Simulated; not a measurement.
# Ir(100) / 5.0 Å vacuum / Pt(100): current against voltage, part 2 of 2

Wanted: I(V), the biased transmission and the potential profile of Ir(100) / 5.0 Å vacuum / Pt(100).

unnamed code; plane-wave DFT, LDA, PAW files; density and current solved under bias between two reservoirs (Landauer), atoms on ideal sites; PAW set soft_1 (the session's first sound run).

So far. Step 2 (Current against voltage): The biased cycles converged, and the potential of a lead differs from one period to the next by at most 67 meV, more than the few hundredths of an eV wanted.

### Step 4. The same junction, with changed settings: output.current_voltage.de = 0.02

The run is repeated with changed settings as a check of sensitivity.

This step: plane-wave DFT, LDA, PAW files; density and current solved under bias between two reservoirs (Landauer), atoms on ideal sites; changed: output.current_voltage.de = 0.02; PAW set soft_1.

Contents of input.yaml:

```yaml
crystal:
  lattice:
    - [2.7148657757, 0.0, 0.0]
    - [0.0, 2.7148657757, 0.0]
    - [0.0, 0.0, 64.542088055]
  atoms:
    - { symbol: Ir, position: [0.0, 0.0, 0.108456361] }
    - { symbol: Ir, position: [0.5, 0.5, 0.1381997433] }
    - { symbol: Ir, position: [0.0, 0.0, 0.1679431256] }
    - { symbol: Ir, position: [0.5, 0.5, 0.1976865079] }
    - { symbol: Ir, position: [0.0, 0.0, 0.2274298902] }
    - { symbol: Ir, position: [0.5, 0.5, 0.2571732725] }
    - { symbol: Ir, position: [0.0, 0.0, 0.2869166548] }
    - { symbol: Ir, position: [0.5, 0.5, 0.3166600371] }
    - { symbol: Ir, position: [0.0, 0.0, 0.3464034194] }
    - { symbol: Ir, position: [0.5, 0.5, 0.3761468017] }
    - { symbol: Ir, position: [0.0, 0.0, 0.4058901841] }
    - { symbol: Ir, position: [0.5, 0.5, 0.4356335664] }
    - { symbol: Ir, position: [0.0, 0.0, 0.4653769487] }
    - { symbol: Pt, position: [0.0, 0.0, 0.5428457779] }
    - { symbol: Pt, position: [0.5, 0.5, 0.5745455835] }
    - { symbol: Pt, position: [0.0, 0.0, 0.606245389] }
    - { symbol: Pt, position: [0.5, 0.5, 0.6379451946] }
    - { symbol: Pt, position: [0.0, 0.0, 0.6696450002] }
    - { symbol: Pt, position: [0.5, 0.5, 0.7013448057] }
    - { symbol: Pt, position: [0.0, 0.0, 0.7330446113] }
    - { symbol: Pt, position: [0.5, 0.5, 0.7647444168] }
    - { symbol: Pt, position: [0.0, 0.0, 0.7964442224] }
    - { symbol: Pt, position: [0.5, 0.5, 0.8281440279] }
    - { symbol: Pt, position: [0.0, 0.0, 0.8598438335] }
    - { symbol: Pt, position: [0.5, 0.5, 0.891543639] }
kpoints:
  mp_grid: { grid: [7, 7, 1] }
hamiltonian:
  xc: lda
  pseudopotentials: { kind: paw, paw: { folder: soft_1 }, xc_functional: pbe }
scf:
  occupations: { method: fermi_dirac, width: 0.1 }
  max_iter: 80
output:
  current_voltage:
    leads: [[5, 7], [18, 20]]
    bias: [0.5, -0.5, 1.0, -1.0]
    kmesh: [16, 16]
    de: 0.02
    electrode_ends: [12, 13]
  write_potential: true
  write_density: true
  volumetric_format: npy
```

Command:

```console
> dft run input.yaml --threads 4 --pin off --max-ram 15360MiB --backend cpu --events-out ev --progress --plain --runs-dir out
```

Numbers of over 12 decimals in the logs are rounded to 6 here.

Log:

```text
[...]
Crystal: 25 atoms, lattice volume = 475.707 Å³
Basis set: ecut = 420 eV, 9475 PW (Γ)
Bands: 263, of which v1, the nominal top of the filled ones, is band 219 counted from 1 (218 counted from 0)
Symmetry: 8 space group operations
[...]
k-points: 10 of 49
[...]
SCF iter   1: F=—  HF=-298611.974691 eV  |F-HF|=—  |Δ(HF+E_count)|=         —  Δρ=1.52e-1  dr2=2.22e4  ethr=3.10e-3  ⟨swp⟩=6.9  Hψ=10272  notcnv=0  defer=55
[...]
SCF iter  13: F=-298589.531811 eV  HF=-298589.531811 eV  |F-HF|=4.92e-8  |Δ(HF+E_count)|=   3.03e-8  Δρ=1.54e-6  dr2=5.15e-8  ethr=2.29e-11  ⟨swp⟩=11.5  Hψ=10175  notcnv=0
SCF 1 converged in 13 iterations: F = -298589.531811 eV  dr2 = 5.15e-8
[...]
bias +0 V, iteration  1: dr2 5.07e-1 eV, mean Fermi level 17.1714 eV
bias +0 V, iteration  2: dr2 1.71e-2 eV, mean Fermi level 17.1722 eV
bias +0 V, iteration  3: dr2 4.65e-3 eV, mean Fermi level 17.1726 eV
bias +0 V, iteration  4: dr2 1.06e-3 eV, mean Fermi level 17.1727 eV
bias +0 V, iteration  5: dr2 1.56e-4 eV, mean Fermi level 17.1727 eV
bias +0 V, iteration  6: dr2 4.01e-5 eV, mean Fermi level 17.1727 eV
bias +0 V, iteration  7: dr2 4.76e-6 eV, mean Fermi level 17.1727 eV
bias +0 V, iteration  8: dr2 1.32e-6 eV, mean Fermi level 17.1727 eV
bias +0 V, iteration  9: dr2 1.60e-7 eV, mean Fermi level 17.1727 eV
bias +0 V, iteration 10: dr2 3.03e-8 eV, mean Fermi level 17.1727 eV
bias +0.5 V, iteration  1: dr2 1.32e3 eV, mean Fermi level 17.2473 eV
bias +0.5 V, iteration  2: dr2 7.15e1 eV, mean Fermi level 17.1990 eV
bias +0.5 V, iteration  3: dr2 1.24e0 eV, mean Fermi level 17.1754 eV
bias +0.5 V, iteration  4: dr2 2.66e-2 eV, mean Fermi level 17.1736 eV
bias +0.5 V, iteration  5: dr2 7.54e-4 eV, mean Fermi level 17.1733 eV
bias +0.5 V, iteration  6: dr2 2.02e-4 eV, mean Fermi level 17.1732 eV
bias +0.5 V, iteration  7: dr2 7.62e-5 eV, mean Fermi level 17.1736 eV
bias +0.5 V, iteration  8: dr2 1.04e-5 eV, mean Fermi level 17.1734 eV
bias +0.5 V, iteration  9: dr2 2.00e-6 eV, mean Fermi level 17.1733 eV
bias +0.5 V, iteration 10: dr2 2.63e-7 eV, mean Fermi level 17.1733 eV
bias +0.5 V, iteration 11: dr2 1.73e-8 eV, mean Fermi level 17.1733 eV
bias -0.5 V, iteration  1: dr2 5.98e-2 eV, mean Fermi level 17.1730 eV
bias -0.5 V, iteration  2: dr2 6.03e-3 eV, mean Fermi level 17.1742 eV
bias -0.5 V, iteration  3: dr2 4.02e-4 eV, mean Fermi level 17.1741 eV
bias -0.5 V, iteration  4: dr2 7.47e-6 eV, mean Fermi level 17.1743 eV
bias -0.5 V, iteration  5: dr2 2.48e-6 eV, mean Fermi level 17.1742 eV
bias -0.5 V, iteration  6: dr2 2.72e-7 eV, mean Fermi level 17.1743 eV
bias -0.5 V, iteration  7: dr2 9.04e-8 eV, mean Fermi level 17.1743 eV
bias +1 V, iteration  1: dr2 2.02e-1 eV, mean Fermi level 17.1728 eV
bias +1 V, iteration  2: dr2 4.74e-2 eV, mean Fermi level 17.1718 eV
bias +1 V, iteration  3: dr2 8.26e-2 eV, mean Fermi level 17.1729 eV
bias +1 V, iteration  4: dr2 5.07e-3 eV, mean Fermi level 17.1731 eV
bias +1 V, iteration  5: dr2 1.14e-3 eV, mean Fermi level 17.1729 eV
bias +1 V, iteration  6: dr2 2.91e-3 eV, mean Fermi level 17.1729 eV
bias +1 V, iteration  7: dr2 1.14e-4 eV, mean Fermi level 17.1728 eV
bias +1 V, iteration  8: dr2 7.35e-6 eV, mean Fermi level 17.1728 eV
bias +1 V, iteration  9: dr2 1.07e-6 eV, mean Fermi level 17.1728 eV
bias +1 V, iteration 10: dr2 1.44e-7 eV, mean Fermi level 17.1728 eV
bias +1 V, iteration 11: dr2 1.05e-8 eV, mean Fermi level 17.1728 eV
bias -1 V, iteration  1: dr2 5.86e-1 eV, mean Fermi level 17.1766 eV
bias -1 V, iteration  2: dr2 1.26e-1 eV, mean Fermi level 17.1779 eV
bias -1 V, iteration  3: dr2 1.43e-2 eV, mean Fermi level 17.1775 eV
bias -1 V, iteration  4: dr2 9.18e-4 eV, mean Fermi level 17.1778 eV
bias -1 V, iteration  5: dr2 7.50e-5 eV, mean Fermi level 17.1777 eV
bias -1 V, iteration  6: dr2 1.08e-5 eV, mean Fermi level 17.1776 eV
bias -1 V, iteration  7: dr2 4.75e-6 eV, mean Fermi level 17.1777 eV
bias -1 V, iteration  8: dr2 6.74e-7 eV, mean Fermi level 17.1777 eV
bias -1 V, iteration  9: dr2 1.95e-7 eV, mean Fermi level 17.1777 eV
bias -1 V, iteration 10: dr2 8.69e-9 eV, mean Fermi level 17.1777 eV
transmission: 189 of 1890 steps passed
transmission: 378 of 1890 steps passed
[...]
transmission: 1890 of 1890 steps passed
[...]
SCF converged after 13 iterations
Free energy (F): -298589.531811 eV
[...]
Internal energy: -298588.495462 eV  (E = F + TS)
E sigma→0 (E₀):  -298589.013637 eV
Entropy (-TS):   -1.036348 eV (-41.454 meV/atom)
Fermi energy:    17.168453 eV
[...]
--- Band table (eV; the first three rows and the last of 10) ---
  k-point 0: bands = [... 215 lower, 16.7693, 16.7759, 16.8043, 16.8043, 16.8724, 16.9374, 17.0828, 17.1225, ... 40 higher]
  k-point 1: bands = [... 215 lower, 16.4022, 16.4156, 16.5049, 16.5404, 16.7477, 16.7496, 16.7652, 16.7923, ... 40 higher]
  k-point 2: bands = [... 215 lower, 16.5418, 16.6052, 16.6916, 16.6979, 16.7467, 16.7856, 16.8031, 16.9560, ... 40 higher]
  k-point 9: bands = [... 215 lower, 18.1510, 18.1519, 18.1594, 18.1676, 18.1871, 18.2223, 18.3070, 18.3992, ... 40 higher]
--- Current–voltage curve ---
[...]
electrodes : end at 30.04 and 35.04 Å
  density    : 285 bands, filled at a thermal energy of 1.000e-1 eV; current at 300 K
[...]
-0.5    -3.1531e-6          -2.2995e-6           -3.1515e-6       3.3425e-9     -0.485          -8.15e-3           65.5   7
[...]
-1    -6.1851e-6          -5.4847e-6           -6.1823e-6       6.5709e-8     -0.970          -1.64e-2           65.6   10
  At 0 V the conductance is 4.9880e-6 S, 6.7675e13 S/m².
```

The job ended after 28 min (4 threads of Arm Neoverse V1, shared host; peak memory 3.3 GiB; 1.5 h of CPU time).

Numbers from this step:

```
conductance at 0 V                        : 6.77e13 S/m²
conductance at 0 V per cell               : 0.06438 G₀
I/V at the lowest positive bias, per cell : 0.06787 G₀
```

Cell area 7.370 Å². The current through one cell, I by bias:

```
bias (V)  current through one cell, I (μA)
  -1.000                             -6.19
  -0.500                             -3.15
   0.000                                 0
   0.500                              2.63
   1.000                              5.46
```

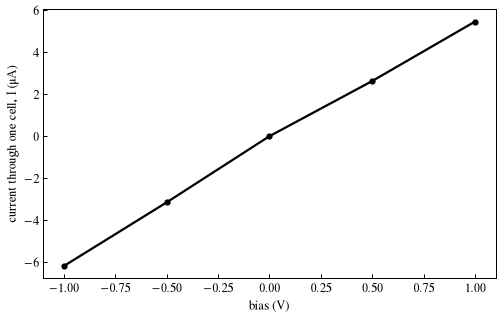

Current through one cell, I against bias.

Curves for up to five of the biases; the window between the two Fermi levels is ±V/2. Table of transmission per spin, zone mean by energy, zero at the mean Fermi level; read off at these points:

```
energy (eV)     0 V   0.5 V  -0.5 V     1 V    -1 V
      -0.70       -       -       -  0.0639  0.0982
      -0.66       -       -       -  0.0941   0.102
      -0.60       -       -       -  0.0926   0.107
      -0.50       -   0.101   0.113  0.0856   0.103
      -0.46       -  0.0965   0.127   0.106  0.0859
      -0.44       -   0.106   0.125  0.0785   0.100
      -0.40       -  0.0894   0.111  0.0815  0.0912
      -0.30       -  0.0761  0.0887  0.0719  0.0916
      -0.28       -  0.0900  0.0813  0.0815  0.0968
      -0.22  0.0953  0.0738  0.0804  0.0918  0.0940
      -0.20  0.0913  0.0704  0.0806  0.0834   0.106
      -0.12  0.0997  0.0719  0.0943  0.0713  0.0859
      -0.10  0.0870  0.0665  0.0871  0.0707  0.0801
       0.00  0.0609  0.0662  0.0796  0.0632  0.0703
       0.08  0.0609  0.0723  0.0754  0.0641  0.0806
       0.10  0.0605  0.0884  0.0811  0.0684  0.0848
       0.20  0.0559  0.0638  0.0687  0.0579  0.0770
       0.30       -  0.0561  0.0548  0.0711  0.0605
       0.40       -  0.0563  0.0546  0.0631  0.0559
       0.50       -  0.0605  0.0489  0.0545  0.0501
       0.60       -       -       -  0.0599  0.0516
       0.70       -       -       -  0.0598  0.0502
```

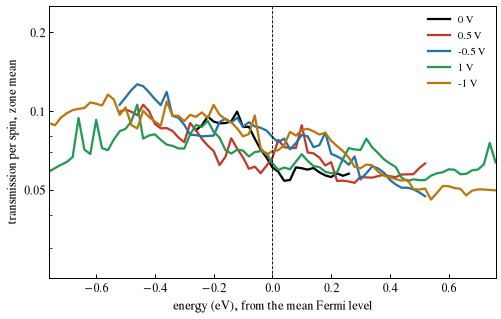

Transmission per spin, zone mean, plotted against energy.

Table of open channels of the leads at 0 V, zone mean by energy, zero at the Fermi level:

```
energy (eV)  channels left  channels right
     -0.260           1.78            2.28
     -0.220           1.86            2.28
     -0.180           1.98            2.34
     -0.140           2.02            2.26
     -0.100           2.02            2.17
     -0.060           2.14            2.04
     -0.020           2.06            1.96
      0.000           2.06            1.95
      0.020           2.09            1.99
      0.060           2.12            1.71
      0.100           2.11            1.60
      0.140           2.03            1.30
      0.180           2.02            1.13
      0.220           2.16            1.06
      0.260           2.11            1.07
```

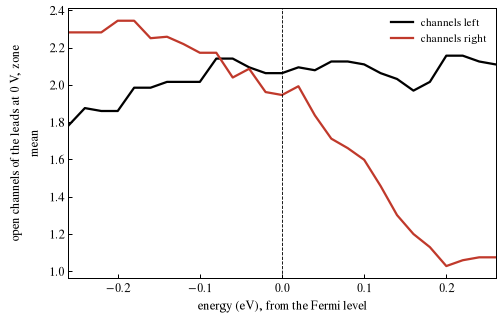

Open channels of the leads at 0 V, zone mean, plotted against energy.

The Hartree potential energy less that at 0 V, planar mean by z:

```
z (Å)  0.5 V (eV)  -0.5 V (eV)  1 V (eV)  -1 V (eV)
   10       0.250       -0.248     0.499     -0.493
   20       0.243       -0.239     0.482     -0.476
   30       0.230       -0.236     0.461     -0.479
   40      -0.244        0.246    -0.488      0.492
   50      -0.248        0.250    -0.496      0.501
   60      -0.210        0.205    -0.409      0.413
```

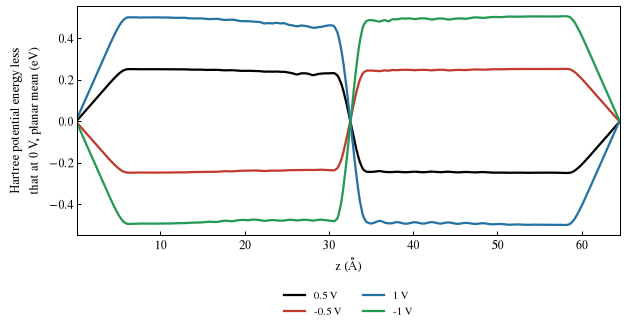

Hartree potential energy less that at 0 V, planar mean, plotted against z.

The conductance at 0 V is unchanged within 0.05 %.

### Step 5. What came out

```yaml
conductance_at_0_v: 6.8e13 S/m²
current_density_at_minus_1_v: -8.40e13 A/m²
current_density_at_minus_0p5_v: -4.28e13 A/m²
current_density_at_0p5_v: 3.57e13 A/m²
current_density_at_1_v: 7.41e13 A/m²
voltage_drop_at_1_v: 0.966 V
```

What this shows: The junction passes 7.4e13 A/m² at 1 V and has a conductance of 6.8e13 S/m² at 0 V. With 0.064 G0 per surface cell the junction lies between tunnelling and contact. 96.6 % of the bias falls between the cuts in the two leads at 1 V, the rest at the reservoirs. From 0.5 to 1 V in size, I/V changes by a factor of 1.0 on the positive branch (near linear) and 0.98 on the negative one (near linear). At ±1 V the two directions differ by 13 % (4.9 % on the half mesh), too little to show a rectification. The leads' potential fails to repeat by up to 67 meV, more than the few hundredths of an eV wanted. On every other k-point the current differs by up to 27 % (at -0.5 V), so the mesh isn't converged. Spin-orbit coupling is left out, which matters for Ir and Pt. Pt(100) is compressed by 2.1 % in plane to fit Ir(100), at its own atomic volume.

[Logs are printed without paths, hosts, clocks, repeated set-up lines and the standing remarks that a program may print on its own settings, such as how far it seeks lower states.]

[Hosts, paths, dates, database ids (printed as entryN), source tags and the programs' standing remarks are cut or masked in the printed files.]
